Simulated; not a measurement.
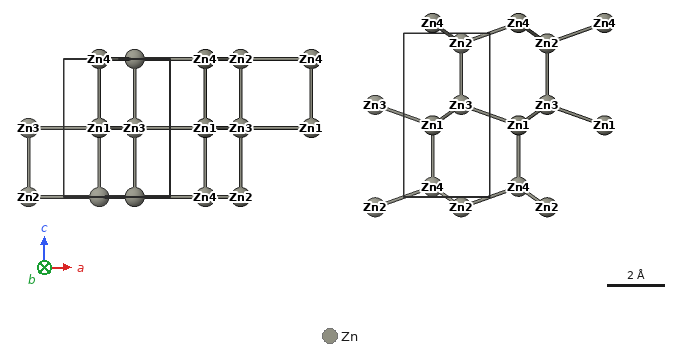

Two geometries of a crystal of Zn (built on the lonsdaleite_194 type) (coarse preliminary run), drawn at one scale. One is the start of a relaxation, the other its converged end. The picture is a ball-and-stick view of the cell of the calculation, repeated 2 × 1 × 1 with one cell outlined, seen along the b axis.

The calculation used DFT PBEsol, scalar-relativistic, plane waves, PAW. Settings: plane-wave cutoff 420 eV; k-point mesh 6 × 6 × 4; occupations gaussian; smearing width 0.1 eV; no spin polarisation; cell and atoms relaxed; force threshold 0.04 eV/Å; at most 70 steps.

> Which of the two is the end point?

The left one is the relaxed one. Case: lonsdaleite type (P6_3/mmc, No. 194). The largest moves relative to the cell, 0.31 Å, are those of Zn1, Zn2, Zn3 and Zn4. Zn1 goes along +c. The volume changes by +28.2 %, with a = b 3.509 → 4.328 Å (+23.3 %), c 5.790 → 4.879 Å (−15.7 %). Among the contacts that change: Zn1–Zn4 3.618 → 2.439 Å, Zn1–Zn3 2.151 → 2.499 Å, Zn1–Zn4 (another image) 2.171 → 2.440 Å. New bonds form: Zn1–Zn4 (3.62 → 2.44 Å), Zn2–Zn3 (3.62 → 2.44 Å). Among the angles between lasting bonds that change: Zn3–Zn1–Zn4 109.7° → 90.0°, Zn3–Zn1–Zn3 109.3° → 120.0°. The space group (tolerance 0.01 Å) goes from P6_3/mmc (No. 194) to P6/mmm (No. 191). The energy falls by 726 meV per atom in 15 accepted moves (19 points after the start). The largest force component goes from 0.2 to 0.0018 eV/Å. Pressure: 34.67 GPa at the start and −0.05 GPa at the end. The line search rejected the trial steps at points 8, 16 of the run. At 2 points the geometry stayed and the basis and grid were re-selected for the new cell (energy shift of 44.5 meV per atom at most each time). The run took roughly 60 core-seconds on a shared host.
